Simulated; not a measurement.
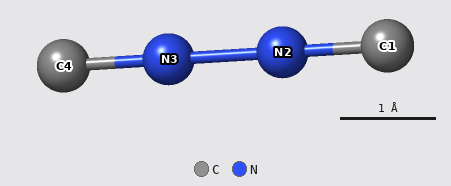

*The structure (ball-and-stick view, seen at an oblique angle; atoms are numbered from 1 in the order of the input).*

Single-point calculation of C2N2

The run: single-point calculation of C2N2. Method and program: r2SCAN/pcseg-1, RKS.

## Input file
```yaml
crystal:
  periodic: [false, false, false]
  atoms:
    - {symbol: C, position_ang: [2.520730, 1.553940, -4.387900]}
    - {symbol: N, position_ang: [2.119300, 1.795290, -3.318040]}
    - {symbol: N, position_ang: [1.683590, 2.057020, -2.157880]}
    - {symbol: C, position_ang: [1.282510, 2.298630, -1.087960]}
basis:
  gaussian: {orbitals: pcseg-1.json}
hamiltonian: {xc: r2scan}
```

Machine: 1 thread of Intel Xeon @ 2.50GHz (Skylake/Cascade Lake), 189 GiB of memory available, shared host.

Run as:
```bash
dft run run.yaml --threads 1 --pin off --max-ram 2610MiB --events-out events.jsonl --progress --plain --runs-dir runs
```

## Log
```
Functional definition: r2SCAN
  name "r2SCAN"
  parameter k0 = 0.174
  parameter k1 = 0.065
  parameter a1 = 4.9479
  exchange = r2scan_x(k0 = k0, k1 = k1, a1 = a1)
  correlation = r2scan_c
666 factors; their error is unknown
mean field evaluation 1: about -5042.6075 eV, gradient 3.2e1 eV
mean field evaluation 2: about -5043.5392 eV, gradient 2.5e1 eV
mean field evaluation 4: about -5044.9092 eV, gradient 6.6e-1 eV
mean field evaluation 8: about -5044.8848 eV, gradient 2.5e-3 eV
mean field -5044.88479111 eV, -185.3960965275 hartree, gradient 4.8e-5 eV, S^2 0.000000; 0 other end points of the search recorded, 0 dependent functions left out
reference -5044.88479668 eV, -185.3960967323 hartree; 13, 13 occupied and 43, 43 virtual orbitals, 666 factors
Total energy: -5044.88479668 eV, -185.3960967323 hartree
```

## Key numbers

```tsv
quantity	value
outcome	converged
total energy	−185.396097 hartree
basis functions	56
SCF solution under orbital rotations	stable
wall time	2.3 s
peak memory	0.1 GiB
```
